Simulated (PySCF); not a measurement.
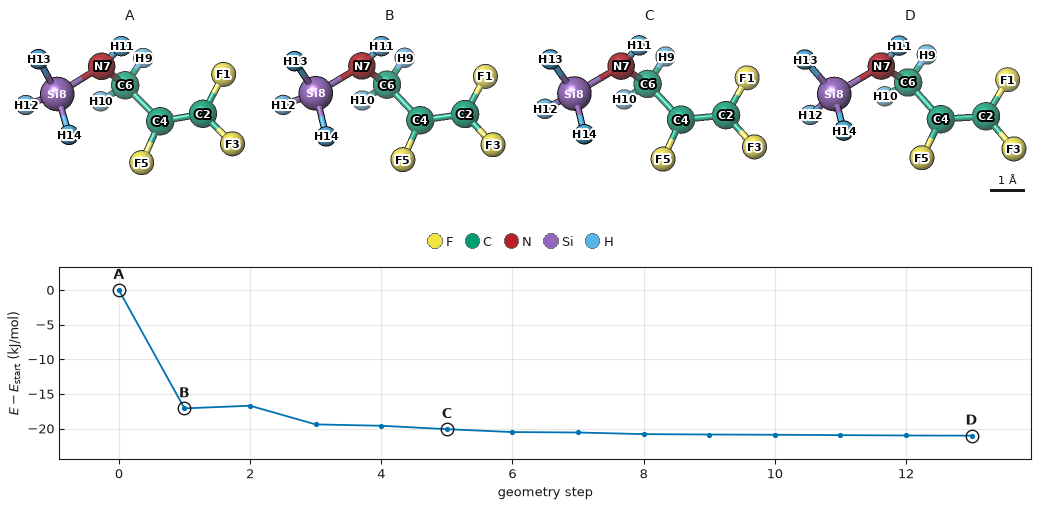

Frames of a relaxation of C3H6F3NSi, marked on the history of the run. Style: ball-and-stick. Shown at a tilt.

The start comes from GFN2-xTB. Its atoms were then displaced at random by about 0.01 Å.

These are results of PySCF, PBE0-D3(BJ)/def2-SVP geometry optimisation, gas phase, not measurements. 

**Describe the path.**

H13 moves most after the best rigid fit: 0.48 Å. Largest moves by element: H 0.48 Å, F 0.43 Å, C 0.22 Å, N 0.12 Å, Si 0.09 Å. Some distances before and after: C4–C6 1.536 → 1.492 Å, Si8–H14 1.455 → 1.499 Å, Si8–H12 1.454 → 1.493 Å, C2–C4 1.296 → 1.332 Å. Among the angles between lasting bonds that change: N7–Si8–H13 103.5° → 108.1°, H9–C6–H10 110.4° → 106.3°, H13–Si8–H14 109.8° → 107.3°. After 13 geometry steps the energy has fallen by 21.0 kJ/mol. From step 0 to 1: F1 moves most (0.23 Å), energy −17.1 kJ/mol. From step 1 to 5: F and H atoms move most (0.18 Å), energy −3.00 kJ/mol. From step 5 to 13: H atoms move most (0.24 Å), energy −0.94 kJ/mol.

| step | E − E(0), kJ/mol |
| --- | --- |
| 0 | 0.00 |
| 1 | -17.08 |
| 2 | -16.70 |
| 3 | -19.39 |
| 4 | -19.59 |
| 5 | -20.08 |
| 6 | -20.50 |
| 7 | -20.56 |
| 8 | -20.79 |
| 9 | -20.85 |
| 10 | -20.88 |
| 11 | -20.94 |
| 12 | -20.99 |
| 13 | -21.02 |

Run time: the PBE0-D3(BJ)/def2-SVP geometry optimisation behind this (14 atoms in its input) took 3.6 min of wall time on one thread of Arm Neoverse N1, with a peak memory of 0.59 GiB. The host was shared with other jobs, which can slow a run.
